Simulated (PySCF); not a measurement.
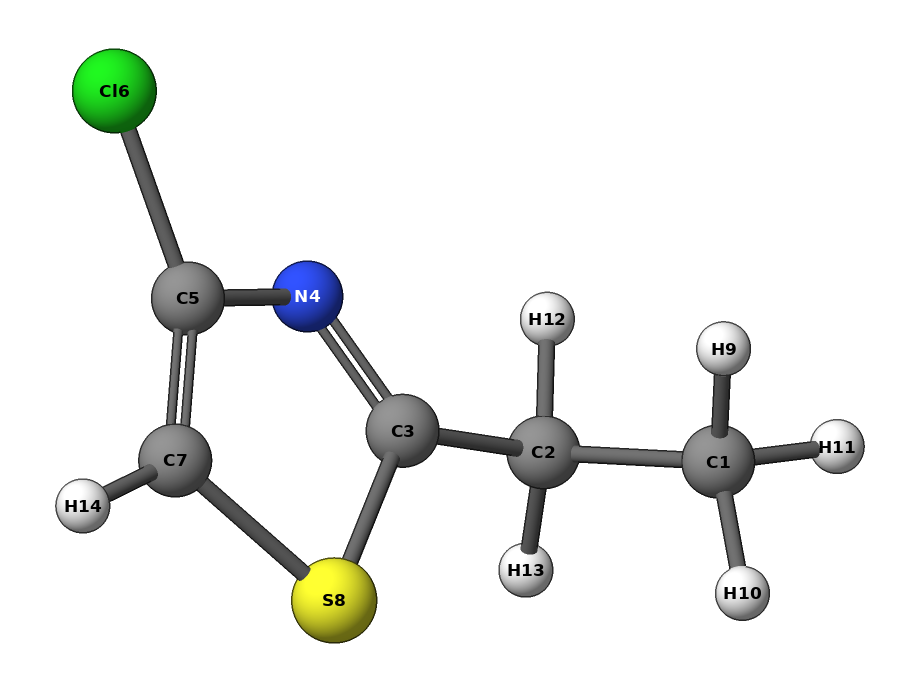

The questions are on isotropic NMR shieldings of the H atoms. Geometry: a frame of a GFN2-xTB molecular-dynamics simulation, not a minimum. Method: GIAO PBE0/pcSseg-1 NMR shielding, non-relativistic, gas phase (PySCF 2.14.0).

### Which H atom is the most shielded (lowest chemical shift)?

H11 (30.47 ppm).

### Which H atom is the least shielded (highest chemical shift)?

H14 (25.52 ppm).

### How wide is the range of H shifts?

4.95 ppm.

List the isotropic NMR shieldings of the H atoms.

```json
{"atom": "H9", "σ (ppm)": "30.44"}
{"atom": "H10", "σ (ppm)": "30.08"}
{"atom": "H11", "σ (ppm)": "30.47"}
{"atom": "H12", "σ (ppm)": "27.31"}
{"atom": "H13", "σ (ppm)": "27.62"}
{"atom": "H14", "σ (ppm)": "25.52"}
```

Run time: the PBE0/pcSseg-1 NMR shielding run behind this (14 atoms in its input) took 80 s of wall time on one thread (processor not recorded).
